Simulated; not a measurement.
# What TiSeS monolayer, Janus distorts into, part 3 of 3

Which phase does TiSeS monolayer, Janus fall into along its unstable mode, and how much energy does it gain?

DFT PBEsol, scalar-relativistic, plane waves, PAW.

So far. Step 5 (Energy along the mode, all amplitudes (two of the runs …): The lowest of the steps tried is at 0.04 Å, 0.125 meV/atom below the parent; the bottom of the well need not coincide with a step. Step 7 (The new phase in its own primitive cell): The largest force component left is 0.57 meV/Å, within the tolerances set.

## 8. Modes of the new phase, k-mesh 10×6×1

A relaxed structure may still be a saddle point, so its zone-centre modes are computed. No field response is asked, since the mesh shows no gap.

input.yaml

```yaml
crystal:
  lattice:
    - [3.4092273932, 0.0, 0.0]
    - [0.0, 5.9187021326, 0.0]
    - [0.0, 0.0, 30.0]
  atoms:
    - { symbol: Ti, position: [0.0089169551, 0.0003105036, 0.3353056634] }
    - { symbol: Ti, position: [0.4910830449, 0.5003105036, 0.3353056634] }
    - { symbol: S, position: [0.0011870126, 0.3327031821, 0.3800932491] }
    - { symbol: S, position: [0.4988129874, 0.8327031821, 0.3800932491] }
    - { symbol: Se, position: [0.4953218026, 0.1669863143, 0.2812677542] }
    - { symbol: Se, position: [0.0046781974, 0.6669863143, 0.2812677542] }
  periodic: [true, true, false]
kpoints:
  mp_grid: { grid: [10, 6, 1] }
hamiltonian:
  xc: pbesol
scf:
  occupations: { method: methfessel_paxton, width: 0.15 }
output:
  eigenvalues: true
phonons:
  method: dfpt
```

Launch:

```console
dft run input.yaml --threads 8 --pin off --max-ram 14336MiB --backend cpu --events-out ev --progress --plain --runs-dir out
```

Numbers of over 12 decimals in the logs are rounded to 6 here.

Log:

```text
[...]
Crystal: 6 atoms, lattice volume = 605.346 Å³
Basis set: ecut = 420 eV, 11845 PW (Γ), exchange–correlation on 48×80×432 points (8 copies of the dense FFT grid, shifted against one another)
Bands: 41, of which v1, the nominal top of the filled ones, is band 34 counted from 1 (33 counted from 0)
Symmetry: 2 space group operations
k-points: 32 of 60 (irreducible under 1 space group operation, time reversal used)
[...]
SCF iter   1: F=—  HF=-17573.431499 eV  |F-HF|=—  |Δ(HF+E_count)|=         —  Δρ=3.07e-3  dr2=4.49e-1  ethr=1.77e-3  ⟨swp⟩=9.7  Hψ=6714  notcnv=0
[...]
SCF iter  12: F=-17573.389311 eV  HF=-17573.389311 eV  |F-HF|=1.75e-10  |Δ(HF+E_count)|=   1.80e-9  S|Δr|=    0.00e0  Δρ=1.88e-8  dr2=6.15e-12  ethr=1.00e-12  ⟨swp⟩=18.6  Hψ=8980  notcnv=0
SCF 1 converged in 12 iterations: F = -17573.389311 eV  dr2 = 6.15e-12
[...]
DFPT response loops at Γ: preconditioner auto → none (partly filled bands, converged f_vac=0.775); β = 0.50; Broyden in place of MSR1
SCF converged after 12 iterations
[...]
Free energy (F): -17573.389311 eV
[...]
Internal energy: -17573.392075 eV  (E = F + TS)
E sigma→0 (E₀):  -17573.390002 eV
Entropy (-TS):   0.002764 eV (0.461 meV/atom)
Fermi energy:    -5.453400 eV
[...]
--- Band table (eV; the first three rows and the last of 32) ---
  k-point 0: bands = [... 30 lower, -7.0998, -6.5158, -5.5160, -4.9848, -4.9822, -4.9622, -4.8974, -4.4467, ... 3 higher]
  k-point 1: bands = [... 30 lower, -6.8771, -6.5122, -5.8530, -5.5918, -5.3667, -4.7862, -4.4250, -4.1953, ... 3 higher]
  k-point 2: bands = [... 30 lower, -7.0374, -6.5722, -6.4648, -6.0090, -5.3085, -4.9020, -4.0510, -3.9742, ... 3 higher]
  k-point 31: bands = [... 30 lower, -7.4750, -7.4750, -6.5344, -6.5344, -5.4730, -5.4730, -3.9123, -3.9123, ... 3 higher]
--- Phonons (Γ-DFPT): 9 representative perturbations + reference, on 32 of 60 k-points (Σ response iterations 44) ---
  k mesh reduced under 1 symmetry operation, with k and −k counted as one. Each operation leaves every solved perturbation unchanged. A smaller set is not used because it would not reduce the number of displacements times k-points to solve
  ASR residual: 3.447e-5 → 0.000e0 eV/Å²; symmetrization residual: 1.617e-5 eV/Å²
  ASR residual per site (eV/Å²): 3.29e-5 3.29e-5 3.45e-5 3.45e-5 3.04e-5 3.04e-5
  Γ frequencies (cm⁻¹): 0.00 0.00 0.00 84.36 101.07 129.60 139.41 140.61 165.31 202.70 223.48 226.21 245.91 246.21 248.66 308.90 360.85 372.67
  non-analytic LO–TO correction: not included (Born effective charges unavailable; polar crystals: no LO–TO splitting at Γ)
```

Wall time 2.7 min (8 threads of Arm Neoverse V1, shared host); peak memory 3.7 GiB; 21 min of CPU time.

Numbers from this step:

* sum-rule residual before enforcement: 3.45e-5 eV/Å²
* point group: m
* highest optical mode at the zone centre (no LO-TO term): 372.7 cm⁻¹
* lowest optical zone-centre mode: 84.36 cm⁻¹

Patterns of degenerate modes are one choice out of their space. The modes at Γ (shares of kinetic energy by element, %):

```csv
mode,frequency (cm⁻¹),symmetry,Ti %,S %,Se %
1,0.0,acoustic,30,20,50
2,0.0,acoustic,30,20,50
3,0.0,acoustic,30,20,50
4,84.4,A',61,1,38
5,101.1,A'',45,10,45
6,129.6,A',38,4,58
7,139.4,A'',42,8,50
8,140.6,A',43,8,49
9,165.3,A'',11,3,86
10,202.7,A'',44,14,42
11,223.5,A',3,93,4
12,226.2,A'',16,62,21
13,245.9,A'',34,62,4
14,246.2,A',24,72,5
15,248.7,A',17,39,44
16,308.9,A'',10,89,1
17,360.9,A'',68,30,1
18,372.7,A',54,43,3
```

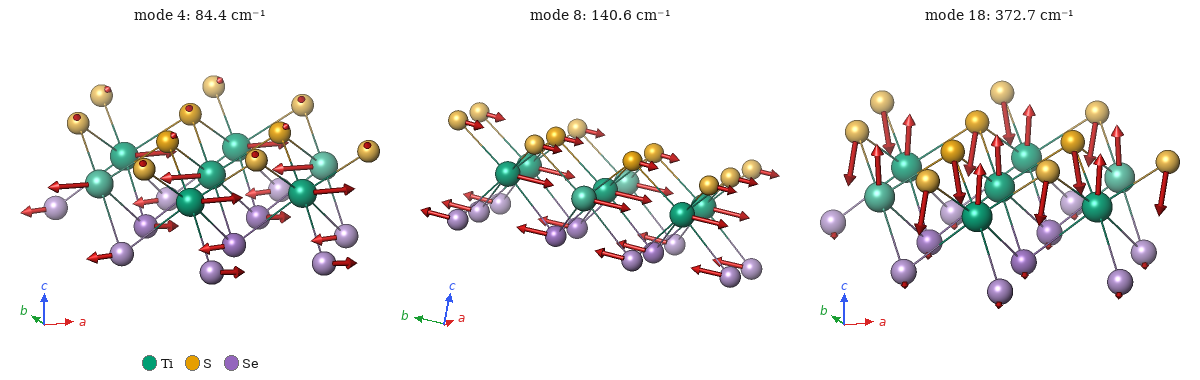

Displacement patterns of modes 4, 8 and 18 at Γ; arrows are exaggerated. Some periodic images of atoms are drawn too.

Before it was imposed, the acoustic sum rule was missed by 3.4e-5 eV/Å². Small misses are needed for a sound result but don't prove that mesh and cutoff are converged. The lowest optical mode is real, 84.4 cm⁻¹.

## 9. The phases reached

The phases reached along the modes that were followed are set side by side.

Energies are those of the first relaxation, on the mesh of the frozen mode; space group, volume and gap are those of the last relaxation. Phases, by row:

```csv
mode frozen in,space group,energy from parent (meV/atom),volume (Å³/atom),gap on mesh (eV),lowest zone-centre optical mode (cm⁻¹),largest shift (Å)
parent,P3m1,0,100.7,0,–,–
"q = (0, -0.5, 0), 83i cm⁻¹",Pc,-0.22,100.9,0,84.4,0.03
```

## 10. What came out

```yaml
unstable_mode_of_the_parent: q = (0, -0.5, 0), 83i cm⁻¹
depth_at_the_lowest_point_sampled: 0.125 meV/atom
largest_atomic_shift_at_that_point: 0.04 Å
space_group_reached_within_0p01_a: Pc
energy_gained_over_the_parent_first_relaxation_on_the_mesh_of_the_frozen_mode: 0.221 meV/atom
area_per_atom_phase_reached: 3.36 Å²
lowest_optical_zone_centre_mode_phase_reached: 84.4 cm⁻¹
highest_optical_mode_at_the_zone_centre_no_lo_to_term_phase_reached: 373 cm⁻¹
```

**Reading.** Along this mode the structure falls into Pc, 0.221 meV/atom below the parent. At the parent's cell the well is 0.125 meV/atom deep on the steps tried, with its lowest point at a shift of 0.04 Å. Relaxing atoms and cell changes the gain by +0.10 meV/atom against the lowest step (energies at zero smearing). The new phase has no imaginary mode at the zone centre of its cell; other wavevectors were not checked. How so shallow a well moves with the k mesh was not tested. Each path keeps the symmetry of its pattern, so a lower phase may lie along a pattern not tried. With no gap, or one that is small against the smearing, the frequencies hang on the k mesh and the smearing, most of all near Kohn anomalies. In a sheet or slab the interpolated bending branch near Γ is rough, since the rotational sum rule isn't imposed. A semilocal functional can close a gap that the real compound would have, so the metallic treatment may be an artefact of the level. A phonon run warned that its eigensolver left some bands unconverged in a pass. The starting cell was built on a prototype and not taken from a measurement.

[Logs are printed without paths, hosts, clocks, repeated set-up lines and the standing remarks that a program may print on its own settings, such as how far it seeks lower states.]

[Hosts, paths, dates, database ids (printed as entryN), source tags and the programs' standing remarks are cut or masked in the printed files.]
